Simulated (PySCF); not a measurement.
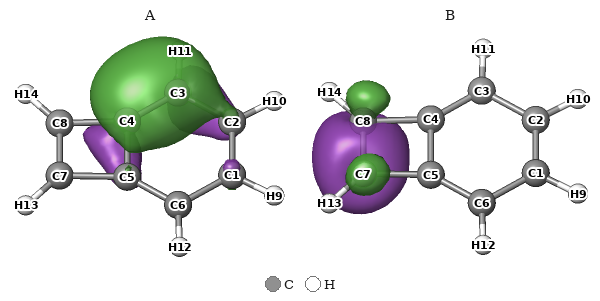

Figure 1: C8H6, SMILES `c1ccc2c(c1)C=C2`. Localised orbitals, occupied; each surface holds about 85 % of the orbital's density. Energies are diagonal elements of the Fock matrix.

PySCF calculation, PBE0/6-311G**, gas phase; geometry: GFN2-xTB. This is a single-reference result, which may miss multireference character in this system. No frequency check shows the geometry to be a minimum.

Cartesian coordinates (Å):

```
C1       1.8220   -0.6835    0.0000
C2       1.8220    0.6835    0.0000
C3       0.6175    1.4413    0.0000
C4      -0.5188    0.7122    0.0000
C5      -0.5188   -0.7122    0.0000
C6       0.6175   -1.4413    0.0000
C7      -2.0256   -0.6709    0.0000
C8      -2.0256    0.6709    0.0000
H9       2.7622   -1.2156    0.0000
H10      2.7622    1.2156    0.0000
H11      0.6493    2.5205    0.0000
H12      0.6493   -2.5205    0.0000
H13     -2.7819   -1.4322    0.0000
H14     -2.7819    1.4322    0.0000
```

Question: Identify each orbital.

Answer: By panel:
- A: bent (banana) bond C3–C4 (C3 48 %, C4 46 %; −12.9 eV)
- B: bent (banana) bond C8–C7 (C8 48 %, C7 48 %; −13.2 eV)

Question: Which localisation scheme gives orbitals like these: Pipek–Mezey, IBO or Foster–Boys?

Answer: Foster–Boys: it mixes σ and π into equivalent bent bonds, while the other two keep them apart.

Time and hardware: the PySCF run behind this (14 atoms in its input) took 31 s (wall time) on one thread of Arm Neoverse V2. The host was shared with other jobs.
